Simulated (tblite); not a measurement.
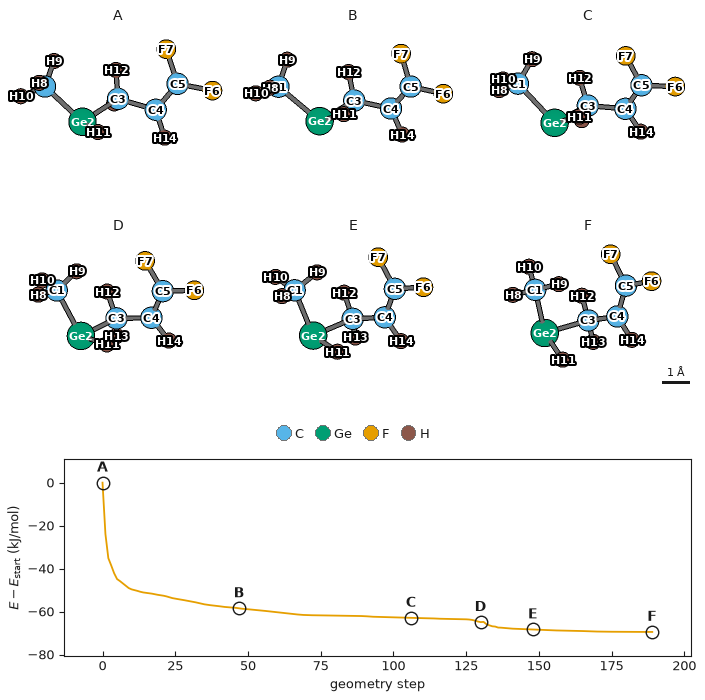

Frames of a relaxation of C4H7F2Ge (multiplicity 2), marked on the history of the run. Style: ball-and-stick. Shown from a free direction.

Level of theory: GFN2-xTB geometry optimisation, gas phase in tblite. 

What happens along the run?

The atom that moves furthest after the best rigid fit is H10 (2.08 Å). Largest moves by element: H 2.08 Å, F 1.59 Å, C 0.89 Å, Ge 0.54 Å. Near-neighbour distances that change, for instance: Ge2–C3 1.910 → 2.083 Å, C1–Ge2 1.958 → 2.020 Å, C3–C4 1.506 → 1.457 Å, C1–H10 1.131 → 1.086 Å. Among the angles between lasting bonds that change: Ge2–C3–C4 114.1° → 102.9°, C3–Ge2–H11 110.8° → 100.8°, C3–C4–C5 116.3° → 123.6°. Among other motions, groups turn about Ge2–C3 by about 75°, C1–Ge2 by about 60°, C3–C4 by about 30°. After 189 geometry steps the energy has fallen by 69.5 kJ/mol. From step 0 to 47: H11 moves most (0.78 Å), energy −58.5 kJ/mol. From step 47 to 106: H10 moves most (0.74 Å), energy −4.43 kJ/mol. From step 106 to 130: H11 moves most (0.72 Å), energy −1.98 kJ/mol. From step 130 to 148: H atoms move most (0.39 Å), energy −3.43 kJ/mol. From step 148 to 189: H atoms move most (0.76 Å), energy −1.15 kJ/mol.

```tsv
step	E − E(0), kJ/mol
0	0.00
1	-23.89
2	-35.16
3	-38.57
4	-42.18
5	-44.87
6	-45.83
7	-46.90
8	-48.02
9	-49.06
10	-49.68
19	-52.21
29	-54.93
38	-57.17
48	-58.70
57	-59.87
67	-61.36
76	-61.80
85	-61.99
95	-62.52
104	-62.88
114	-63.22
123	-63.54
132	-65.88
142	-68.03
151	-68.56
161	-68.96
170	-69.31
180	-69.44
189	-69.49
```

Time and hardware: the GFN2-xTB geometry optimisation behind this (14 atoms in its input) took 0.92 s (wall time) on one thread of Arm Neoverse V2, with a peak memory of 0.18 GiB. The host was shared with other jobs, which can slow a run.
